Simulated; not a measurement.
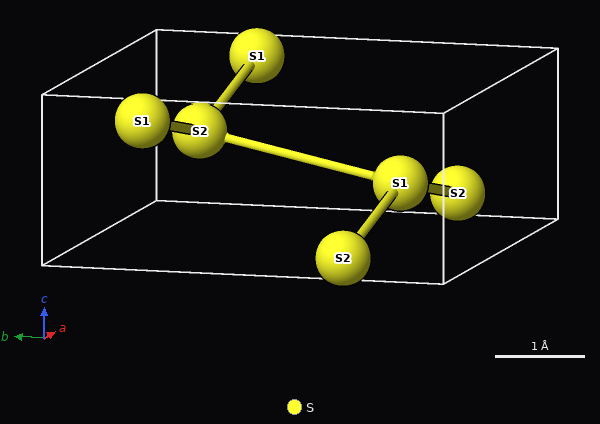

Fig. 1: The structure as given in the input (ball-and-stick view of the cell 2 times as large as that of the calculation, set on its symmetry axes, seen at an oblique angle; atoms are numbered from 1 in the order of the input). Near neighbours in the crystal (not all of them lie inside the picture): S has 6 S at 1.96 to 2.41 Å.

Geometry relaxation of S (part 1 of 2)

S (I4₁/amd, 2 atoms in the cell), computed with DFT, PBE, PAW with the program's default frozen-core files, scalar-relativistic, no spin polarisation.

Its volume is 0.60 times that of the source entry. It belongs to a series of runs on one base structure; here: shape and atoms relaxed at 0.6 of the volume. Figures and captions count atoms from 1; the log counts them from 0 in places.

**The input**
```yaml
crystal:
  lattice:
    - [-2.3602432806, 2.3602432806, 0.9788080194]
    - [2.3602432806, -2.3602432806, 0.9788080194]
    - [2.3602432806, 2.3602432806, -0.9788080194]
  atoms:
    - { symbol: S, position: [-0.375, -0.125, -0.25] }
    - { symbol: S, position: [0.375, 0.125, 0.25] }
kpoints:
  mp_grid: { grid: [17, 17, 17] }
scf:
  occupations: { method: fermi_dirac, width: 0.1 }
hamiltonian:
  xc: pbe
  pseudopotentials: { kind: paw }
output:
  forces: true
  stress: true
  write_density: true
  write_potential: true
  elf: true
  volumetric_format: npy
relax:
  f_tol: 0.005
  max_steps: 30
  cell: { stress_tol: 0.35, fix: [volume] }
```

Launched with:
```bash
dft run input.yaml --threads 1 --pin off --max-ram 2048MiB --backend cpu --events-out ev --progress --plain --runs-dir out
```

**Log**
```
Engine: dft, aarch64-unknown-linux-gnu
Pseudopotentials: kind: paw
Pseudopotential: S, paw, valence charge 6, recommended cutoff 420 eV (normal), S.paw
Functional definition: PBE
  parameter kappa = 0.804
  parameter beta = 0.06672455060314922
  exchange = pbe_x(kappa = kappa, mu = beta*pi^2/3)
  correlation = pbe_c(beta = beta)
Crystal: 2 atoms, lattice volume = 21.811 Å³
Basis set: ecut = 420 eV, 427 PW (Γ), exchange–correlation on 48×48×48 points (8 copies of the dense FFT grid, shifted against one another)
Bands: 10, of which v1, the nominal top of the filled ones, is band 6 counted from 1 (5 counted from 0)
Symmetry: 16 space group operations
Space group: I41/amd (ITA 141), of the structure as read, at distance tolerance 2.8e-5 Å
k-points: 405 of 4913
Non-local potential: S, projectors of the file, l = 0: 2, l = 1: 2, l = 2: 2
PAW form: soft (Blöchl's): semilocal exchange-correlation on the pseudo side does not see the compensation charge
PAW one-centre angular grid: S, 110 points (default); XC on 64 Gauss nodes
Initial density: superposition of atomic densities (neutral atoms: chi_scale 0, normalization atom), corrected by the library's trained network
Initial wavefunctions: pseudopotential atomic-orbital guess
Functional: x = pbe(κ = 0.804, μ = 0.2195149727645171), c = pbe(β = 0.06672455060314922)
SCF iter   1: F=—  HF=-1799.434422 eV  |F-HF|=—  |Δ(HF+E_count)|=         —  Δρ=7.73e-3  dr2=5.71e-3  ethr=1.77e-3  ⟨swp⟩=5.4  Hψ=29437  notcnv=0
preconditioner: auto → none  [metal: Δε(μ)=0.015 eV  Ē_g=14.547 eV  σ=0.100 eV  W_gap=0.04  n_scr=4 (ndim 8)  ℏωp=27.5 eV  f_vac=0.000  D(μ)=0.91/eV (n_scr^D=8)  sad-step TF]
SCF iter   2: F=—  HF=-1799.429555 eV  |F-HF|=—  |Δ(HF+E_count)|=   4.87e-3  Δρ=4.78e-3  dr2=2.24e-3  ethr=4.76e-5  ⟨swp⟩=1.1  Hψ=7413  notcnv=0
SCF iter   3: F=—  HF=-1799.430549 eV  |F-HF|=—  |Δ(HF+E_count)|=   9.94e-4  Δρ=7.57e-4  dr2=7.60e-5  ethr=1.87e-5  ⟨swp⟩=2.1  Hψ=6494  notcnv=0
SCF iter   4: F=—  HF=-1799.430704 eV  |F-HF|=—  |Δ(HF+E_count)|=   1.56e-4  Δρ=2.56e-4  dr2=8.39e-6  ethr=6.33e-7  ⟨swp⟩=1.8  Hψ=5672  notcnv=0
SCF iter   5: F=—  HF=-1799.430706 eV  |F-HF|=—  |Δ(HF+E_count)|=   2.28e-6  Δρ=4.88e-5  dr2=3.06e-7  ethr=6.99e-8  ⟨swp⟩=2.2  Hψ=6297  notcnv=0
SCF iter   6: F=-1799.430706 eV  HF=-1799.430706 eV  |F-HF|=8.03e-9  |Δ(HF+E_count)|=   9.35e-8  Δρ=1.07e-5  dr2=1.51e-8  ethr=8.33e-10  ⟨swp⟩=7.9  Hψ=21799  notcnv=0
SCF 1 converged in 6 iterations: F = -1799.430706 eV  dr2 = 1.51e-8
  greatest PAW one-centre occupation: 0.892 electrons in one spin orbital (limit 2), on the S atom at site 1 (counted from 0), in its partial waves of l = 0
relax step   1: F+E_penalty+E_count = -1799.43070633 eV  Δ(F+E_penalty+E_count) = +0.000e0 eV  max|allowed force component| = 1.388e-17 eV/Å  Δτ_max = 0.0000 Å  P = +96.709 GPa  Ω = 21.811 Å³  fix = [volume]  reactions: volume +96.709 GPa  (6 SCF iters, dr2 threshold 1.00e-7 eV, accepted)
Basis set: ecut = 420 eV, 443 PW (Γ), exchange–correlation on 48×48×48 points (8 copies of the dense FFT grid, shifted against one another)
Initial density: handed on by an earlier stage of this run
Initial wavefunctions: those handed on with the density
iter 1 solved again at ethr=5.13e-5 eV; its pass at ethr=3.10e-3 eV (dr2=6.16e-3 eV) is discarded
SCF iter   1: F=—  HF=-1799.825608 eV  |F-HF|=—  |Δ(HF+E_count)|=         —  Δρ=6.01e-3  dr2=5.42e-3  ethr=5.13e-5  ⟨swp⟩=1.6  Hψ=34983  notcnv=0
preconditioner: auto → none  [metal: Δε(μ)=0.002 eV  Ē_g=14.315 eV  σ=0.100 eV  W_gap=0.00  n_scr=4 (ndim 8)  ℏωp=27.5 eV  f_vac=0.000  D(μ)=0.93/eV (n_scr^D=8)]
SCF iter   2: F=—  HF=-1799.823620 eV  |F-HF|=—  |Δ(HF+E_count)|=   1.99e-3  Δρ=2.40e-3  dr2=6.69e-4  ethr=4.52e-5  ⟨swp⟩=1.9  Hψ=6139  notcnv=0
SCF iter   3: F=—  HF=-1799.823419 eV  |F-HF|=—  |Δ(HF+E_count)|=   2.01e-4  Δρ=3.52e-4  dr2=7.81e-6  ethr=5.57e-6  ⟨swp⟩=2.5  Hψ=6535  notcnv=0
SCF iter   4: F=—  HF=-1799.823538 eV  |F-HF|=—  |Δ(HF+E_count)|=   1.19e-4  Δρ=7.78e-6  dr2=6.59e-9  ethr=1.67e-9  ⟨swp⟩=6.9  Hψ=23332  notcnv=0
iter 5 did not close the SCF: its close was put off for the readings that it lacked (scf_convergence_deferred on its scf_iter line)
SCF iter   5: F=-1799.823538 eV  HF=-1799.823538 eV  |F-HF|=1.46e-10  |Δ(HF+E_count)|=  1.09e-11  Δρ=1.49e-6  dr2=1.19e-10  ethr=5.49e-11  ⟨swp⟩=2.2  Hψ=6495  notcnv=0
SCF iter   6: F=-1799.823538 eV  HF=-1799.823538 eV  |F-HF|=1.59e-12  |Δ(HF+E_count)|=  1.55e-10  Δρ=1.33e-7  dr2=8.62e-13  ethr=1.00e-12  ⟨swp⟩=3.7  Hψ=17749  notcnv=0
SCF 2 converged in 6 iterations: F = -1799.823538 eV  dr2 = 8.62e-13
  greatest PAW one-centre occupation: 0.893 electrons in one spin orbital (limit 2), on the S atom at site 1 (counted from 0), in its partial waves of l = 0
relax step   2: F+E_penalty+E_count = -1799.82353820 eV  Δ(F+E_penalty+E_count) = -3.928e-1 eV  max|allowed force component| = 1.388e-17 eV/Å  Δτ_max = 0.0000 Å  P = +85.973 GPa  Ω = 21.811 Å³  energy of the carried Pulay correction = -2.171e-5 eV  fix = [volume]  reactions: volume +85.973 GPa  (6 SCF iters, dr2 threshold 2.00e-7 eV, accepted)
Basis set: ecut = 420 eV, 435 PW (Γ), exchange–correlation on 48×48×48 points (8 copies of the dense FFT grid, shifted against one another)
iter 1 solved again at ethr=2.63e-5 eV; its pass at ethr=3.10e-3 eV (dr2=3.16e-3 eV) is discarded
SCF iter   1: F=—  HF=-1800.024068 eV  |F-HF|=—  |Δ(HF+E_count)|=         —  Δρ=5.04e-3  dr2=2.87e-3  ethr=2.63e-5  ⟨swp⟩=2.1  Hψ=35692  notcnv=0
preconditioner: auto → none  [metal: Δε(μ)=0.004 eV  Ē_g=14.132 eV  σ=0.100 eV  W_gap=0.01  n_scr=4 (ndim 8)  ℏωp=27.5 eV  f_vac=0.000  D(μ)=1.05/eV (n_scr^D=8)]
SCF iter   2: F=—  HF=-1800.023468 eV  |F-HF|=—  |Δ(HF+E_count)|=   5.99e-4  Δρ=2.26e-3  dr2=4.48e-4  ethr=2.39e-5  ⟨swp⟩=1.3  Hψ=4647  notcnv=0
SCF iter   3: F=—  HF=-1800.023460 eV  |F-HF|=—  |Δ(HF+E_count)|=   8.30e-6  Δρ=3.11e-4  dr2=6.32e-6  ethr=3.73e-6  ⟨swp⟩=2.0  Hψ=6297  notcnv=0
SCF iter   4: F=—  HF=-1800.023524 eV  |F-HF|=—  |Δ(HF+E_count)|=   6.43e-5  Δρ=1.16e-5  dr2=1.65e-8  ethr=5.27e-8  ⟨swp⟩=1.1  Hψ=4124  notcnv=0
iter 5 did not close the SCF: its close was put off for the readings that it lacked (scf_convergence_deferred on its scf_iter line)
SCF iter   5: F=-1800.023524 eV  HF=-1800.023524 eV  |F-HF|=1.17e-10  |Δ(HF+E_count)|=   1.01e-8  Δρ=2.04e-6  dr2=3.08e-10  ethr=1.37e-10  ⟨swp⟩=2.2  Hψ=6508  notcnv=0
SCF iter   6: F=-1800.023524 eV  HF=-1800.023524 eV  |F-HF|=4.55e-12  |Δ(HF+E_count)|=  1.67e-10  Δρ=2.52e-7  dr2=3.85e-12  ethr=2.57e-12  ⟨swp⟩=3.9  Hψ=18662  notcnv=0
SCF 3 converged in 6 iterations: F = -1800.023524 eV  dr2 = 3.85e-12
  greatest PAW one-centre occupation: 0.895 electrons in one spin orbital (limit 2), on the S atom at site 1 (counted from 0), in its partial waves of l = 0
relax step   3: F+E_penalty+E_count = -1800.02352448 eV  Δ(F+E_penalty+E_count) = -2.000e-1 eV  max|allowed force component| = 1.388e-17 eV/Å  Δτ_max = 0.0000 Å  P = +79.910 GPa  Ω = 21.811 Å³  energy of the carried Pulay correction = -4.582e-5 eV  fix = [volume]  reactions: volume +79.910 GPa  (6 SCF iters, dr2 threshold 2.00e-7 eV, accepted)
iter 1 solved again at ethr=3.02e-6 eV; its pass at ethr=3.10e-3 eV (dr2=3.62e-4 eV) is discarded
SCF iter   1: F=—  HF=-1800.061441 eV  |F-HF|=—  |Δ(HF+E_count)|=         —  Δρ=2.19e-3  dr2=3.34e-4  ethr=3.02e-6  ⟨swp⟩=2.1  Hψ=35550  notcnv=0
preconditioner: auto → none  [metal: Δε(μ)=0.013 eV  Ē_g=14.062 eV  σ=0.100 eV  W_gap=0.03  n_scr=4 (ndim 8)  ℏωp=27.5 eV  f_vac=0.000  D(μ)=1.02/eV (n_scr^D=8)]
SCF iter   2: F=—  HF=-1800.061480 eV  |F-HF|=—  |Δ(HF+E_count)|=   3.92e-5  Δρ=1.11e-3  dr2=8.01e-5  ethr=2.79e-6  ⟨swp⟩=1.0  Hψ=4050  notcnv=0
SCF iter   3: F=—  HF=-1800.061538 eV  |F-HF|=—  |Δ(HF+E_count)|=   5.74e-5  Δρ=3.71e-5  dr2=9.12e-8  ethr=6.67e-7  ⟨swp⟩=1.0  Hψ=4050  notcnv=0
iter 4 did not close the SCF: its close was put off for the readings that it lacked (scf_convergence_deferred on its scf_iter line)
SCF iter   4: F=-1800.061538 eV  HF=-1800.061538 eV  |F-HF|=1.59e-10  |Δ(HF+E_count)|=   6.09e-8  Δρ=4.27e-6  dr2=1.73e-9  ethr=7.60e-10  ⟨swp⟩=2.2  Hψ=6311  notcnv=0
iter 5 did not close the SCF: its close was put off for the readings that it lacked (scf_convergence_deferred on its scf_iter line)
SCF iter   5: F=-1800.061538 eV  HF=-1800.061538 eV  |F-HF|=8.34e-11  |Δ(HF+E_count)|=  5.41e-11  Δρ=1.17e-6  dr2=1.77e-10  ethr=1.44e-11  ⟨swp⟩=2.4  Hψ=6473  notcnv=0
SCF iter   6: F=-1800.061538 eV  HF=-1800.061538 eV  |F-HF|=4.55e-13  |Δ(HF+E_count)|=  6.00e-11  Δρ=1.77e-7  dr2=3.44e-12  ethr=1.47e-12  ⟨swp⟩=3.6  Hψ=17715  notcnv=0
SCF 4 converged in 6 iterations: F = -1800.061538 eV  dr2 = 3.44e-12
  greatest PAW one-centre occupation: 0.896 electrons in one spin orbital (limit 2), on the S atom at site 1 (counted from 0), in its partial waves of l = 0
relax step   4: F+E_penalty+E_count = -1800.06153759 eV  Δ(F+E_penalty+E_count) = -3.801e-2 eV  max|allowed force component| = 6.939e-18 eV/Å  Δτ_max = 0.0000 Å  P = +78.203 GPa  Ω = 21.811 Å³  energy of the carried Pulay correction = -5.727e-5 eV  fix = [volume]  reactions: volume +78.203 GPa  (6 SCF iters, dr2 threshold 2.00e-7 eV, accepted)
iter 1 solved again at ethr=6.44e-6 eV; its pass at ethr=3.10e-3 eV (dr2=7.73e-4 eV) is discarded
SCF iter   1: F=—  HF=-1800.074447 eV  |F-HF|=—  |Δ(HF+E_count)|=         —  Δρ=2.82e-3  dr2=6.91e-4  ethr=6.44e-6  ⟨swp⟩=2.1  Hψ=35608  notcnv=0
preconditioner: auto → none  [metal: Δε(μ)=0.018 eV  Ē_g=13.997 eV  σ=0.100 eV  W_gap=0.04  n_scr=4 (ndim 8)  ℏωp=27.5 eV  f_vac=0.000  D(μ)=0.99/eV (n_scr^D=8)]
SCF iter   2: F=—  HF=-1800.074465 eV  |F-HF|=—  |Δ(HF+E_count)|=   1.78e-5  Δρ=1.40e-3  dr2=1.47e-4  ethr=5.76e-6  ⟨swp⟩=1.0  Hψ=4050  notcnv=0
SCF iter   3: F=—  HF=-1800.074507 eV  |F-HF|=—  |Δ(HF+E_count)|=   4.19e-5  Δρ=1.03e-4  dr2=7.04e-7  ethr=1.22e-6  ⟨swp⟩=1.0  Hψ=4062  notcnv=0
iter 4 did not close the SCF: its close was put off for the readings that it lacked (scf_convergence_deferred on its scf_iter line)
SCF iter   4: F=-1800.074507 eV  HF=-1800.074507 eV  |F-HF|=5.74e-10  |Δ(HF+E_count)|=   4.04e-7  Δρ=6.48e-6  dr2=3.89e-9  ethr=5.87e-9  ⟨swp⟩=2.5  Hψ=6366  notcnv=0
iter 5 did not close the SCF: its close was put off for the readings that it lacked (scf_convergence_deferred on its scf_iter line)
SCF iter   5: F=-1800.074507 eV  HF=-1800.074507 eV  |F-HF|=9.32e-11  |Δ(HF+E_count)|=  4.63e-10  Δρ=1.12e-6  dr2=1.73e-10  ethr=3.24e-11  ⟨swp⟩=2.2  Hψ=6529  notcnv=0
SCF iter   6: F=-1800.074507 eV  HF=-1800.074507 eV  |F-HF|=1.82e-12  |Δ(HF+E_count)|=  6.59e-11  Δρ=6.69e-8  dr2=8.86e-13  ethr=1.45e-12  ⟨swp⟩=3.8  Hψ=17924  notcnv=0
SCF 5 converged in 6 iterations: F = -1800.074507 eV  dr2 = 8.86e-13
  greatest PAW one-centre occupation: 0.897 electrons in one spin orbital (limit 2), on the S atom at site 1 (counted from 0), in its partial waves of l = 0
relax step   5: F+E_penalty+E_count = -1800.07450715 eV  Δ(F+E_penalty+E_count) = -1.297e-2 eV  max|allowed force component| = 2.776e-17 eV/Å  Δτ_max = 0.0000 Å  P = +76.915 GPa  Ω = 21.811 Å³  energy of the carried Pulay correction = -7.231e-5 eV  fix = [volume]  reactions: volume +76.915 GPa  (6 SCF iters, dr2 threshold 2.00e-7 eV, accepted)
iter 1 solved again at ethr=1.45e-7 eV; its pass at ethr=3.10e-3 eV (dr2=1.74e-5 eV) is discarded
SCF iter   1: F=—  HF=-1800.075106 eV  |F-HF|=—  |Δ(HF+E_count)|=         —  Δρ=4.94e-4  dr2=1.95e-5  ethr=1.45e-7  ⟨swp⟩=3.2  Hψ=33488  notcnv=0
preconditioner: auto → none  [metal: Δε(μ)=0.005 eV  Ē_g=14.007 eV  σ=0.100 eV  W_gap=0.01  n_scr=4 (ndim 8)  ℏωp=27.5 eV  f_vac=0.000  D(μ)=1.03/eV (n_scr^D=8)]
SCF iter   2: F=—  HF=-1800.075122 eV  |F-HF|=—  |Δ(HF+E_count)|=   1.57e-5  Δρ=2.47e-4  dr2=4.34e-6  ethr=1.45e-7  ⟨swp⟩=1.0  Hψ=4053  notcnv=0
iter 3 did not close the SCF: its close was put off for the readings that it lacked (scf_convergence_deferred on its scf_iter line)
SCF iter   3: F=-1800.075123 eV  HF=-1800.075123 eV  |F-HF|=5.74e-9  |Δ(HF+E_count)|=   1.09e-6  Δρ=1.52e-5  dr2=1.53e-8  ethr=3.61e-8  ⟨swp⟩=1.0  Hψ=4050  notcnv=0
iter 4 did not close the SCF: its close was put off for the readings that it lacked (scf_convergence_deferred on its scf_iter line)
SCF iter   4: F=-1800.075123 eV  HF=-1800.075123 eV  |F-HF|=4.93e-11  |Δ(HF+E_count)|=   1.12e-8  Δρ=1.28e-6  dr2=1.67e-10  ethr=1.28e-10  ⟨swp⟩=2.4  Hψ=6323  notcnv=0
iter 5 did not close the SCF: its close was put off for the readings that it lacked (scf_convergence_deferred on its scf_iter line)
SCF iter   5: F=-1800.075123 eV  HF=-1800.075123 eV  |F-HF|=3.18e-12  |Δ(HF+E_count)|=  3.57e-11  Δρ=1.73e-7  dr2=4.99e-12  ethr=1.39e-12  ⟨swp⟩=2.2  Hψ=6417  notcnv=0
SCF iter   6: F=-1800.075123 eV  HF=-1800.075123 eV  |F-HF|=6.82e-13  |Δ(HF+E_count)|=  1.36e-12  Δρ=1.66e-8  dr2=3.19e-14  ethr=1.00e-12  ⟨swp⟩=3.9  Hψ=15799  notcnv=0
SCF 6 converged in 6 iterations: F = -1800.075123 eV  dr2 = 3.19e-14
relax step   6: F+E_penalty+E_count = -1800.07512292 eV  Δ(F+E_penalty+E_count) = -6.158e-4 eV  max|allowed force component| = 1.388e-17 eV/Å  Δτ_max = 0.0000 Å  P = +77.056 GPa  Ω = 21.811 Å³  energy of the carried Pulay correction = -6.962e-5 eV  fix = [volume]  reactions: volume +77.056 GPa  (6 SCF iters, dr2 threshold 2.00e-7 eV, accepted)
Initial wavefunctions: pseudopotential atomic-orbital guess (no wavefunctions were taken with the density)
iter 1 solved again at ethr=3.39e-8 eV; its pass at ethr=3.10e-3 eV (dr2=4.07e-6 eV) is discarded
SCF iter   1: F=—  HF=-1800.077185 eV  |F-HF|=—  |Δ(HF+E_count)|=         —  Δρ=2.89e-4  dr2=1.75e-6  ethr=3.39e-8  ⟨swp⟩=3.1  Hψ=41418  notcnv=0
preconditioner: auto → none  [metal: Δε(μ)=0.004 eV  Ē_g=14.006 eV  σ=0.100 eV  W_gap=0.01  n_scr=4 (ndim 8)  ℏωp=27.5 eV  f_vac=0.000  D(μ)=1.03/eV (n_scr^D=8)]
SCF iter   2: F=—  HF=-1800.077205 eV  |F-HF|=—  |Δ(HF+E_count)|=   1.92e-5  Δρ=1.47e-4  dr2=4.50e-7  ethr=1.46e-8  ⟨swp⟩=1.0  Hψ=4062  notcnv=0
iter 3 did not close the SCF: its close was put off for the readings that it lacked (scf_convergence_deferred on its scf_iter line)
SCF iter   3: F=-1800.077206 eV  HF=-1800.077206 eV  |F-HF|=3.73e-11  |Δ(HF+E_count)|=   1.71e-6  Δρ=1.86e-6  dr2=2.11e-10  ethr=3.75e-9  ⟨swp⟩=2.5  Hψ=6515  notcnv=0
iter 4 did not close the SCF: its close was put off for the readings that it lacked (scf_convergence_deferred on its scf_iter line)
SCF iter   4: F=-1800.077206 eV  HF=-1800.077206 eV  |F-HF|=3.87e-12  |Δ(HF+E_count)|=  6.21e-11  Δρ=4.43e-7  dr2=9.76e-12  ethr=1.76e-12  ⟨swp⟩=2.2  Hψ=6537  notcnv=0
iter 5 did not close the SCF: its close was put off for the readings that it lacked (scf_convergence_deferred on its scf_iter line)
SCF iter   5: F=-1800.077206 eV  HF=-1800.077206 eV  |F-HF|=0.00e0  |Δ(HF+E_count)|=  3.87e-12  Δρ=4.68e-8  dr2=9.96e-14  ethr=1.00e-12  ⟨swp⟩=1.0  Hψ=4050  notcnv=0
iter 6 did not close the SCF: its close was put off for the readings that it lacked (scf_convergence_deferred on its scf_iter line)
SCF iter   6: F=-1800.077206 eV  HF=-1800.077206 eV  |F-HF|=9.09e-13  |Δ(HF+E_count)|=  4.55e-13  Δρ=3.31e-9  dr2=5.85e-16  ethr=1.00e-12  ⟨swp⟩=1.0  Hψ=4050  notcnv=0
SCF iter   7: F=-1800.077206 eV  HF=-1800.077206 eV  |F-HF|=4.55e-13  |Δ(HF+E_count)|=  9.09e-13  Δρ=2.39e-10  dr2=2.90e-18  ethr=1.00e-12  ⟨swp⟩=2.0  Hψ=11980  notcnv=0
SCF 7 converged in 7 iterations: F = -1800.077206 eV  dr2 = 2.90e-18
relax step   7: F+E_penalty+E_count = -1800.07720636 eV  Δ(F+E_penalty+E_count) = -2.083e-3 eV  max|allowed force component| = 2.776e-17 eV/Å  Δτ_max = 0.0000 Å  P = +77.149 GPa  Ω = 21.811 Å³  fix = [volume]  reactions: volume +77.149 GPa  stress off target by 2.40e-1 GPa on what of the cell is left free  SCF on the basis re-selected at this cell (its energy is not comparable with the rows above)  (7 SCF iters)
```

Time and hardware: the run behind this (2 atoms in its input) took 34 s (wall time) on one thread of Arm Neoverse V2, with a peak memory of 0.38 GiB. The host was shared, and the program was a development build.
